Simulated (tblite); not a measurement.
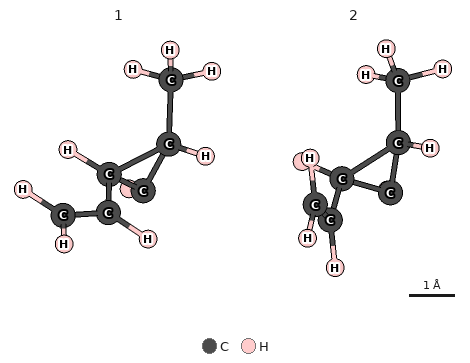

Two geometries of C₆H₉ (multiplicity 2), drawn at one scale. One is the start of a relaxation, the other its converged end. Style: ball-and-stick. Shown from a free direction.

These are results of GFN2-xTB geometry optimisation, gas phase in tblite 0.8.0, not measurements. 

Question: Which geometry has the lower energy?

Answer: Structure 1 is the relaxed one. After 116 geometry steps the energy has fallen by 30.9 kJ/mol. The largest move after the best rigid fit is that of an H atom, 1.46 Å. Largest moves by element: H 1.46 Å, C 0.47 Å. Some distances before and after: C–C 1.433 → 1.473 Å, C–C 1.504 → 1.543 Å, C–C 1.491 → 1.512 Å, C–H 1.097 → 1.082 Å. Bond angles that change, for instance: C–C–H 119.6° → 113.6°, C–C–H 123.3° → 128.3°, C–C–H 124.8° → 129.6°. Among other motions, torsion angles change about C–C by about 70°. The run took 0.45 s on 1 thread of Arm Neoverse V2 (shared host).
